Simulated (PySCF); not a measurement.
## CH$_{5}$As: saddle-point search

The run: saddle-point search of CH$_{5}$As. Method and program: PBE0-D3(BJ)/def2-TZVP saddle search from the GFN2-xTB point and Hessian, gas phase (PySCF 2.14.0).

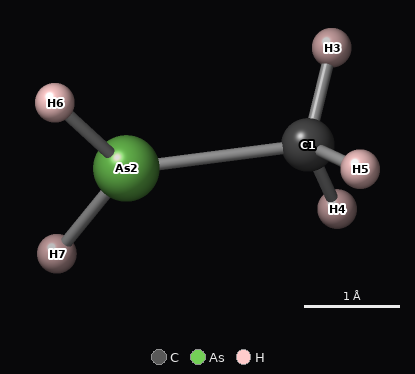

The structure as given in the input (ball-and-stick view, seen at a tilt; atoms are numbered from 1 in the order of the input).

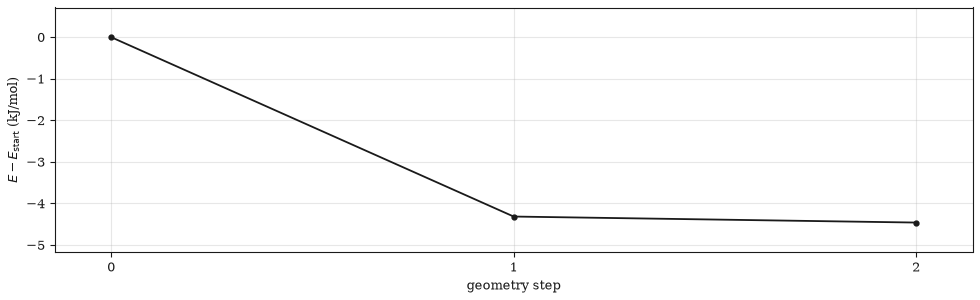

Progress of the saddle-point search, step by step (steps are counted from 0).

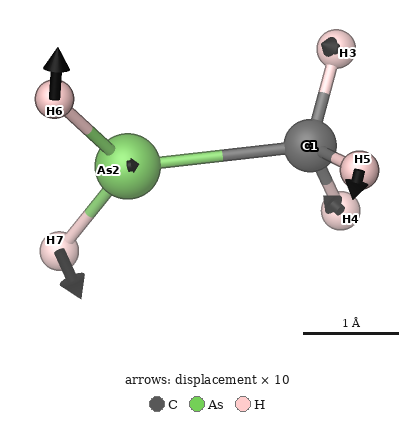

The starting structure with the displacements as black arrows, magnified 10 times (ball-and-stick view, seen at a tilt). The two geometries are laid on each other by the best rigid fit. H7 moves most after the best rigid fit: 0.059 Å. Largest moves by element: H 0.059 Å, As 0.013 Å, C 0.007 Å. Distances before and after: As2–H6 1.432 → 1.473 Å, C1–As2 1.940 → 1.930 Å, C1–H3 1.093 → 1.088 Å. Among the angles that change: H6–As2–H7 116.5° → 118.5°, H3–C1–H5 108.9° → 110.9°. Over 2 geometry steps the energy falls by 4.46 kJ/mol. Largest force component: 1.1 eV/Å at the start, 0.012 eV/Å at the end. (Atoms are counted from 1 in the order of the input.)

The input and output of the run follow.

## The input
```
{"job": {"xc": "PBE0", "basis": "def2-TZVP", "kind": "refine"}, "charge": 0, "multiplicity": 1}
C      0.163516     0.854564     0.168440
As    -0.194418    -1.014726    -0.205919
H     -0.148993     1.504902    -0.652082
H      1.242674     0.943283     0.294645
H     -0.325689     1.184724     1.087520
H     -1.522237    -1.522583    -0.381826
H      0.870804    -1.963194    -0.316502
```

The first line tells a small driver script what to run in PySCF; the rest is the geometry in Å.

Run as:
```bash
OMP_NUM_THREADS=1 python <driver script> task.json out
```

## The program's output
```
step      E/eV     max force
  0    -61949.55958   1.1401
  1    -61949.60429   0.1803
  2    -61949.60579   0.0124
```

## Trajectory as extended XYZ (Å, eV, eV/Å), 3 frames, from step=0 to step=2
```
7
Properties=species:S:1:pos:R:3:forces:R:3 step=0 energy=-61949.55958
C     0.1635    0.8546    0.1684   -0.1840   0.1490  -0.0100
As   -0.1944   -1.0147   -0.2059    0.1690   1.1070   0.2140
H    -0.1490    1.5049   -0.6521    0.0670  -0.1890   0.0190
H     1.2427    0.9433    0.2946   -0.0130  -0.0710  -0.0080
H    -0.3257    1.1847    1.0875    0.0790  -0.1690  -0.0570
H    -1.5222   -1.5226   -0.3818   -0.9310  -0.2480  -0.1030
H     0.8708   -1.9632   -0.3165    0.8120  -0.5800  -0.0560
7
Properties=species:S:1:pos:R:3:forces:R:3 step=1 energy=-61949.60429
C     0.1575    0.8590    0.1694    0.0320   0.0110   0.0420
As   -0.1955   -1.0010   -0.2024   -0.0320  -0.1740  -0.0350
H    -0.1641    1.4939   -0.6520   -0.0070   0.0070  -0.0250
H     1.2407    0.9328    0.2722   -0.0170  -0.0030  -0.0090
H    -0.3059    1.1697    1.1032   -0.0050  -0.0100  -0.0060
H    -1.5726   -1.5044   -0.4083    0.1660   0.0570   0.0240
H     0.9255   -1.9630   -0.2877   -0.1380   0.1120   0.0090
7
Properties=species:S:1:pos:R:3:forces:R:3 step=2 energy=-61949.60579
C     0.1580    0.8580    0.1702   -0.0010  -0.0010  -0.0010
As   -0.1953   -1.0025   -0.2023    0.0000   0.0020   0.0010
H    -0.1679    1.4911   -0.6519    0.0020  -0.0010   0.0050
H     1.2410    0.9331    0.2682   -0.0010   0.0010  -0.0010
H    -0.3044    1.1664    1.1050    0.0000   0.0010  -0.0030
H    -1.5657   -1.4995   -0.4113    0.0120  -0.0030   0.0000
H     0.9199   -1.9596   -0.2836   -0.0120   0.0010  -0.0010
```

## Key numbers

| quantity | value |
| --- | --- |
| outcome | converged |
| total energy | −2276.606041 hartree |
| hardware | 1 CPU thread, shared host |
| wall time | 14 s |
| peak memory | 0.47 GiB |

Hardware used: one thread of Intel Xeon Platinum 8259CL. The machine was shared with other jobs.
